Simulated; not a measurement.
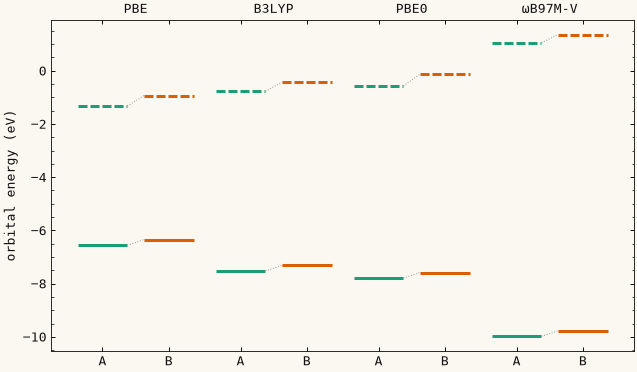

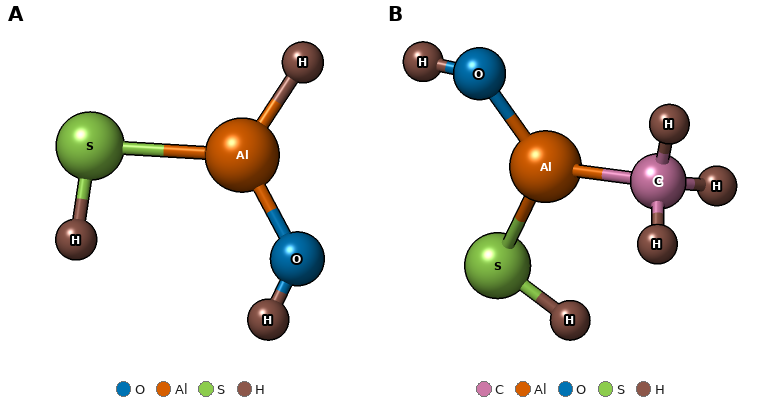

One change: A, AlH₃SO (SMILES [OH][AlH][SH]), becomes B, CH₅AlOS (SMILES [CH3][Al]([OH])[SH]). H on Al is replaced by CH₃. HOMO (solid) and LUMO (dashed) computed in def2-TZVPP at PBE0-D4/def2-TZVP geometries, both minima by their frequencies, gas phase. Empty levels above zero depend strongly on the basis.

What does the change do to HOMO and LUMO?

PBE: the HOMO rises by 0.22 eV, the LUMO rises by 0.39 eV, and the separation goes from 5.24 to 5.41 eV. B3LYP: the HOMO rises by 0.21 eV, the LUMO rises by 0.34 eV, and the separation goes from 6.75 to 6.88 eV. PBE0: the HOMO rises by 0.21 eV, the LUMO rises by 0.44 eV, and the separation goes from 7.22 to 7.45 eV. ωB97M-V: the HOMO rises by 0.20 eV, the LUMO rises by 0.30 eV, and the separation goes from 11.04 to 11.14 eV.

Do the functionals agree on the effect?

They agree on the direction for both levels; the HOMO shift lies between 0.20 and 0.22 eV and the LUMO shift between 0.30 and 0.44 eV, while the separations themselves differ by up to 5.8 eV between functionals.
